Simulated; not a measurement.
H5NOSi2 (SMILES N[Si]O[SiH3])

Input file:

```
crystal:
  periodic: [false, false, false]
  atoms:
    - {symbol: N, position_ang: [-4.507269, -0.463634, 0.017390]}
    - {symbol: O, position_ang: [-2.106729, -1.397791, 0.528062]}
    - {symbol: Si, position_ang: [-3.607102, -1.240404, 1.271851]}
    - {symbol: Si, position_ang: [-1.033199, -1.219909, -0.723478]}
    - {symbol: H, position_ang: [-4.168447, -0.196113, -0.905615]}
    - {symbol: H, position_ang: [-5.485855, -0.218522, 0.147015]}
    - {symbol: H, position_ang: [0.119524, -0.385926, -0.282406]}
    - {symbol: H, position_ang: [-0.539966, -2.557072, -1.156667]}
    - {symbol: H, position_ang: [-1.682703, -0.551115, -1.894430]}
basis:
  gaussian: {orbitals: def2-TZVPD}
hamiltonian: {xc: pbe0}
output: {forces: true, orbitals: {seedname: orbitals}}
```

Launched as:

```sh
dft run input.yaml --threads 2 --pin off --max-ram 4350MiB --events-out events.jsonl --progress --plain --runs-dir runs
```

Geometry: B3LYP-D3(BJ)/def2-SVP.

Method: isolated molecule in a Gaussian basis; Kohn-Sham density functional theory, functional PBE0.

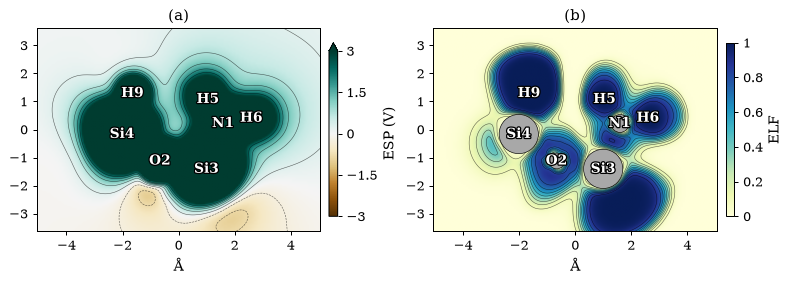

Figure 1. (a) molecular electrostatic potential; (b) ELF on the plane of atoms Si3, O2 and Si4. Grey discs cover the atomic cores in the ELF map.

Question: What does the map show?

Answer:
- Atoms in the plane: N, O, Si and H.
- Si–O (1.66 Å): the ELF peaks at about 0.85 between the atoms: a polar covalent bond.
- Si–N (1.73 Å): the ELF peaks at about 0.90 between the atoms (a shared but strongly polarised pair).
- N–H (1.02 Å): the ELF climbs to about 1 towards the hydrogen, as it does in any bond to H: an ordinary covalent bond to hydrogen.
- Si–H (1.50 Å): the ELF climbs to about 1 towards the hydrogen.
- The ELF also peaks beside Si3 and O2, away from the bonds: lone-pair regions.
- In this plane, outside the dense part of the molecule, the potential is most negative (−1.0 V) near O2.

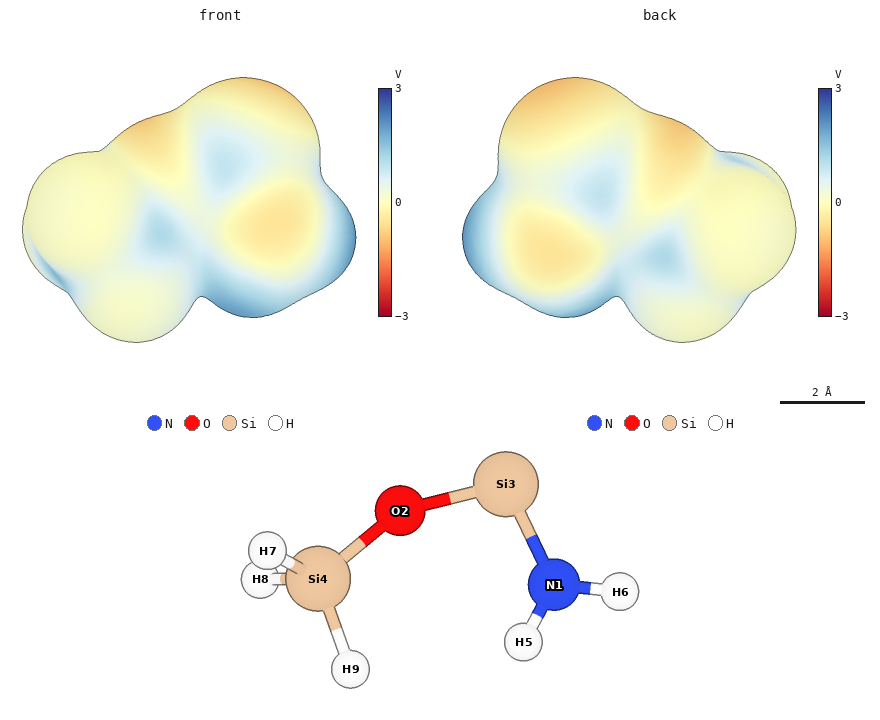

Figure 2. The molecular electrostatic potential painted on the density surface at 0.002 e/bohr³, seen from the front and from behind; red is negative and blue positive. The bare structure is drawn below in the same view.

Question: Which sites attract a positive test charge, and which a negative one?

Answer: A positive charge is drawn to the negative regions and a negative charge to the positive ones. The most negative region (about −0.9 V, or −21 kcal/mol for a unit charge) lies over Si3, the most positive (about +2.0 V, or +46 kcal/mol for a unit charge) over H6.

Question: What dipole moment does the calculation give?

Answer: Its dipole moment is 1.97 D.

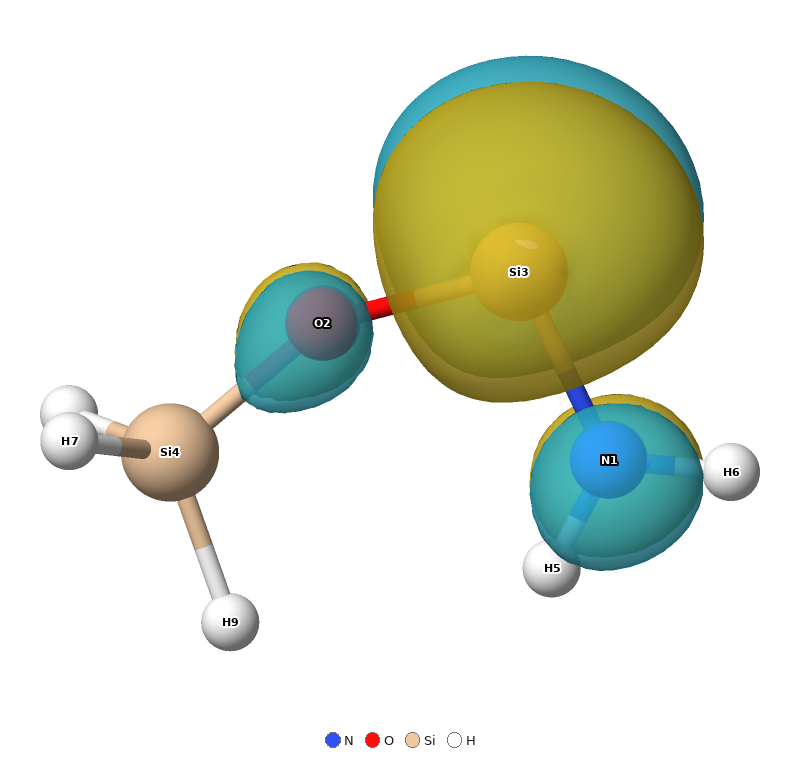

Figure 3. The LUMO at ±0.1 Å⁻³ᐟ² (yellow and cyan are the two phases), seen at a tilt.

Question: What is the character of this orbital?

Answer: It lies mainly on Si3 (about 80 %) and N1 (about 10 %). Its energy is −1.05 eV.

Time and hardware: the run behind this (9 atoms in its input) needed 11 s of wall time on 2 threads of Arm Neoverse N1. The host was shared, so the time is rough. The program was a development build.
